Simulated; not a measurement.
# How the lattice of Y₂CF₂ takes up heat

A single layer of Y₂CF₂ with a hexagonal cell, 5.0 Å from its lowest to its highest nuclei, with a = 3.534 Å in the plane. The phonons behind the curve were computed with PBEsol from force constants that density-functional perturbation theory gave on 4 × 4 × 1 wavevectors.

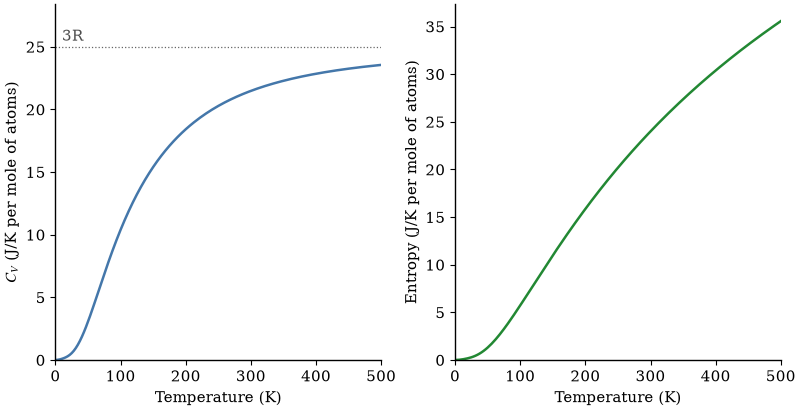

At 300 K the heat capacity is 21.5 J/K per mole of atoms, 86 % of the classical 3R = 24.9. It passes half of the classical value at 118 K. The highest phonon frequency is 611 cm⁻¹, which corresponds to 880 K: far below that temperature the stiffest modes are hardly excited. The vibrational entropy at 300 K is 23.9 J/K per mole of atoms. All of this is harmonic, at constant volume.

Measured cost: 6.6 min on 8 threads of Arm Neoverse V2, shared host (DFPT phonons, PBEsol, Y2CF2, 5 atoms, k-mesh 12×12×1, cutoff 420 eV, q-mesh 4×4×1).
